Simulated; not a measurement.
A series of calculations on C4H9FS

**1. Relaxation**

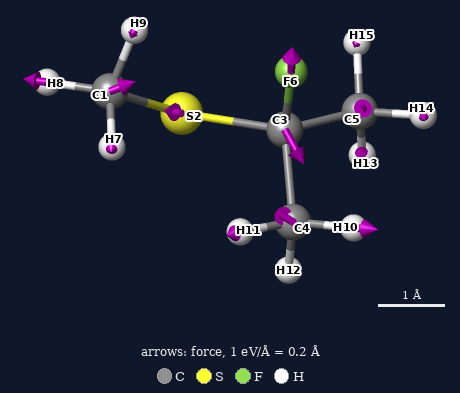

Starting geometry of C4H9FS with the computed forces as purple arrows. The picture is a ball-and-stick view, seen at a tilt.

The run was meant to prepare an end point of a later path (torsion) calculation, from a guessed geometry; whether the relaxed structure still is that end point isn't judged here.

Computed with RKS PBE/6-31G. Set-up: no spin polarisation; force threshold 0.015 eV/Å; at most 40 steps.

Is this structure relaxed? If not, where do the atoms go?

It isn't relaxed: the largest force vector, on C4, is 3.52 eV/Å. The final displacements have little in common with the starting forces (cosine between the two patterns 0.10). H9 moves most after the best rigid fit: 0.65 Å. Largest moves by element: H 0.65 Å, F 0.23 Å, S 0.16 Å, C 0.14 Å. Some distances before and after: S2–C3 1.811 → 1.913 Å, C3–F6 1.391 → 1.464 Å, C4–H10 1.043 → 1.104 Å, C1–H8 1.046 → 1.099 Å. Bond angles that change, for instance: H14–C5–H15 103.9° → 108.8°, H10–C4–H11 113.0° → 108.1°, C3–C4–H12 105.8° → 110.4°. Among other motions, groups turn about C1–S2 by about 25°. After 8 accepted moves (9 points after the start) the energy has fallen by 11.5 kcal/mol. The largest force component goes from 3.5 to 0.012 eV/Å. The line search rejected the trial step at point 7 of the run, counted from 0. Cost: 54 s on 1 thread of Arm Neoverse V1, with other jobs on the host, peak memory 0.14 GiB.

**2. Relaxation**

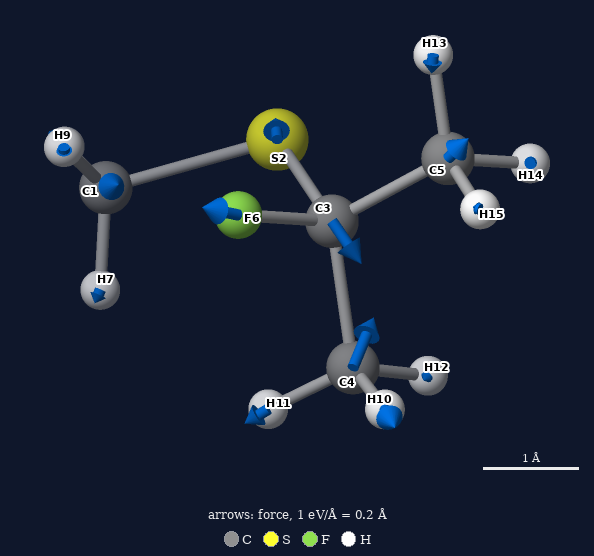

Starting geometry of C₄H₉FS with the computed forces as blue arrows. Style: ball-and-stick. Shown at a tilt.

The run was meant to prepare an end point of a later path (torsion) calculation, from a guessed geometry; whether the relaxed structure still is that end point isn't judged here.

Level of theory: RKS PBE/6-31G.

Input
```yaml
crystal:
  periodic: [false, false, false]
  atoms:
    - { symbol: C, position_ang: [-0.0867, -2.3204, 0.5983] }
    - { symbol: S, position_ang: [-1.239, -0.9186, 0.1245] }
    - { symbol: C, position_ang: [-0.0581, 0.4546, 0.1088] }
    - { symbol: C, position_ang: [0.8408, 0.4871, -1.1813] }
    - { symbol: C, position_ang: [-0.7526, 1.7629, 0.3334] }
    - { symbol: F, position_ang: [0.8502, 0.293, 1.1503] }
    - { symbol: H, position_ang: [0.6897, -2.3971, -0.1452] }
    - { symbol: H, position_ang: [-0.675, -3.1857, 0.6159] }
    - { symbol: H, position_ang: [0.2997, -2.0865, 1.6182] }
    - { symbol: H, position_ang: [1.494, 1.2995, -1.1392] }
    - { symbol: H, position_ang: [1.3409, -0.4398, -1.2882] }
    - { symbol: H, position_ang: [0.1403, 0.6203, -2.0351] }
    - { symbol: H, position_ang: [-1.31814, 1.82001, 1.31605] }
    - { symbol: H, position_ang: [-1.44907, 2.02423, -0.46952] }
    - { symbol: H, position_ang: [-0.01154, 2.59815, 0.32816] }
basis:
  gaussian: { orbitals: "6-31G" }
hamiltonian:
  xc: pbe
relax:
  f_tol: 0.015
  max_steps: 40
```

Command:
```bash
dft run input.yaml --threads 1 --pin off --max-ram 2048MiB --backend cpu --events-out ev --progress --plain --runs-dir out
```

Is this structure relaxed? If not, where do the atoms go?

Answer. It isn't relaxed: the largest force vector, on C4, is 3.54 eV/Å. The final displacements have little in common with the starting forces (cosine between the two patterns 0.10). The atom that moves furthest after the best rigid fit is H9 (0.65 Å). By element the largest moves are H 0.65 Å, F 0.23 Å, S 0.15 Å, C 0.14 Å. Among the contacts that change: S2–C3 1.811 → 1.914 Å, C3–F6 1.391 → 1.465 Å, C4–H10 1.043 → 1.104 Å, C1–H8 1.046 → 1.099 Å. Bond angles that change, for instance: H10–C4–H11 113.0° → 108.1°, H14–C5–H15 103.9° → 108.6°, C3–C4–H12 105.8° → 110.4°. Among other motions, groups turn about C1–S2 by about 25°. After 7 accepted moves (8 points after the start) the energy has fallen by 0.494 eV. Largest force component: 3.5 eV/Å at the start, 0.0098 eV/Å at the end. The line search rejected the trial step at point 7 of the run, counted from 0. Cost: 49 s on 1 thread of Arm Neoverse V1, on a shared host, peak memory 0.14 GiB.

**3. Path**

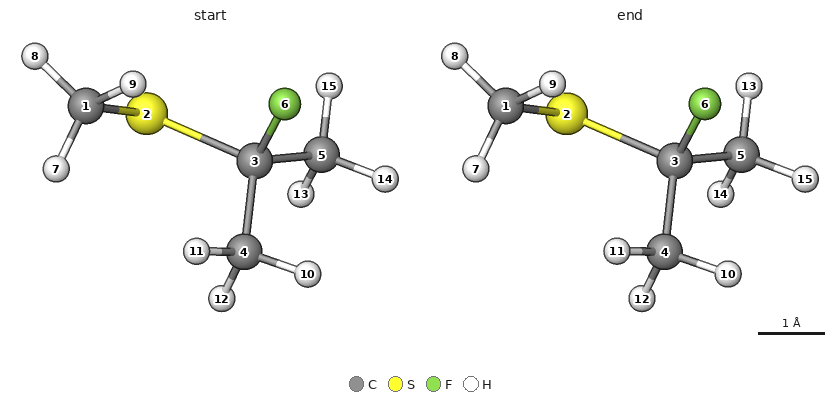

The two relaxed end points of a path for C4H9FS. A ball-and-stick model, seen at a tilt.

These are results of an electronic-structure code, RKS PBE/6-31G, not measurements.

The input:
```yaml
crystal:
  periodic: [false, false, false]
  atoms:
    - { symbol: C, position_ang: [-0.088611, -2.341704, 0.458942] }
    - { symbol: S, position_ang: [-1.305145, -0.909384, 0.26433] }
    - { symbol: C, position_ang: [-0.05108, 0.532911, 0.173133] }
    - { symbol: C, position_ang: [0.85152, 0.452161, -1.048872] }
    - { symbol: C, position_ang: [-0.828498, 1.833048, 0.313539] }
    - { symbol: F, position_ang: [0.825078, 0.418706, 1.341027] }
    - { symbol: H, position_ang: [0.308855, -2.665263, -0.5134] }
    - { symbol: H, position_ang: [-0.648208, -3.162213, 0.928694] }
    - { symbol: H, position_ang: [0.715464, -2.004458, 1.127693] }
    - { symbol: H, position_ang: [1.585039, 1.276884, -1.018559] }
    - { symbol: H, position_ang: [1.406017, -0.49906, -1.071197] }
    - { symbol: H, position_ang: [0.256773, 0.535501, -1.971905] }
    - { symbol: H, position_ang: [-1.538698, 1.954607, -0.520322] }
    - { symbol: H, position_ang: [-0.124481, 2.68222, 0.304102] }
    - { symbol: H, position_ang: [-1.386024, 1.845143, 1.262094] }
basis:
  gaussian: { orbitals: "6-31G" }
hamiltonian:
  xc: pbe
neb:
  order_check: false
  images: 5
  f_tol: 0.05
  max_iterations: 58
  initial_path: idpp
  final_atoms:
    - { symbol: C, position_ang: [-0.13534028, -2.3575399, 0.3693335] }
    - { symbol: S, position_ang: [-1.32322449, -0.91441671, 0.09147503] }
    - { symbol: C, position_ang: [-0.06898816, 0.52815212, 0.18438742] }
    - { symbol: C, position_ang: [0.96180171, 0.4874396, -0.9334583] }
    - { symbol: C, position_ang: [-0.86109004, 1.82332951, 0.28109261] }
    - { symbol: F, position_ang: [0.67585362, 0.37502252, 1.43703451] }
    - { symbol: H, position_ang: [0.36463999, -2.65179568, -0.56420812] }
    - { symbol: H, position_ang: [-0.74317144, -3.19003865, 0.74908184] }
    - { symbol: H, position_ang: [0.59291836, -2.04792618, 1.13162969] }
    - { symbol: H, position_ang: [1.68531634, 1.31061531, -0.79765545] }
    - { symbol: H, position_ang: [1.51791784, -0.46289821, -0.92460345] }
    - { symbol: H, position_ang: [0.47075979, 0.60015885, -1.91251699] }
    - { symbol: H, position_ang: [-1.51846315, 1.80464899, 1.16320072] }
    - { symbol: H, position_ang: [-1.47736839, 1.97163181, -0.62048715] }
    - { symbol: H, position_ang: [-0.16356069, 2.67271563, 0.37499313] }
```

Run as
```bash
dft run input.yaml --threads 1 --pin off --max-ram 2048MiB --backend cpu --events-out ev --progress --plain --runs-dir out
```

**Predict the minimum-energy path and its barrier.**

The two ends have the same energy, and the highest point, image 3, lies 2.99 kcal/mol above the start. The motion is a rotation about the C3–C5 bond by about 120°. No bond forms or breaks between the ends. Among the angles between lasting bonds that change up to the highest image: C3–C5–H15 110.4° → 108.1°. The band converged in 5 iterations. The largest component of the band force went from 0.74 to 0.027 eV/Å. The climbing image converged on the top of the path. Its vibrational analysis gives one imaginary mode (225i cm⁻¹), as a transition state must have.

Energies of the converged images:

| image | path (Å) | E (kcal/mol) |
| --- | --- | --- |
| 0 | 0.00 | 0.00 |
| 1 | 0.59 | 0.72 |
| 2 | 1.18 | 2.22 |
| 3 | 1.76 | 2.99 |
| 4 | 2.36 | 2.20 |
| 5 | 2.95 | 0.70 |
| 6 | 3.55 | 0.00 |

The geometry at the top of the path:

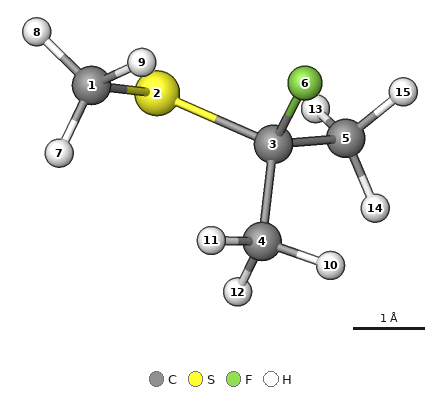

The run took 2.5 min on 1 thread of Arm Neoverse V1, with other jobs on the host, peak memory 0.14 GiB.
